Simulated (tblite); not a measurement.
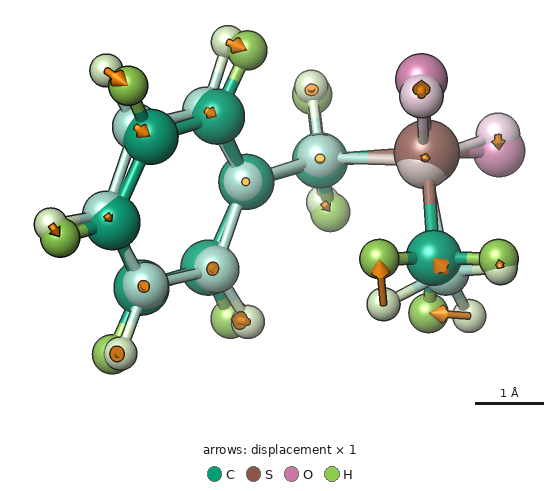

This is a relaxation of C8H10O2S. The starting structure is drawn faded, the final one solid; orange arrows show the displacements, at their true length. The two geometries are superimposed by the best rigid fit.

Style: ball-and-stick. Shown at a tilt.

All numbers below come from GFN2-xTB geometry optimisation, gas phase in tblite 0.8.0. 

Which element moves most?

Answer. Hydrogen: up to 0.86 Å, against 0.38 Å for oxygen.

Describe the change and its energy.

Answer. The energy falls by 0.571 eV in 103 geometry steps. An H atom moves most after the best rigid fit: 0.86 Å. By element the largest moves are H 0.86 Å, O 0.38 Å, C 0.38 Å, S 0.14 Å. Among the contacts that change: O–S 1.517 → 1.436 Å, C–S 1.764 → 1.835 Å, O–S 1.493 → 1.438 Å, C–H 1.132 → 1.082 Å. Among the angles between lasting bonds that change: O–S–O 110.5° → 117.7°, C–S–C 110.1° → 104.5°, H–C–H 107.5° → 111.9°. Among other motions, torsion angles change about C–S by about 20°.

The GFN2-xTB geometry optimisation behind this (21 atoms in its input) needed 0.71 s (wall time) on 2 threads of Intel Xeon 6975P-C, with a peak memory of 0.18 GiB. The host was shared with other jobs, which can slow a run.
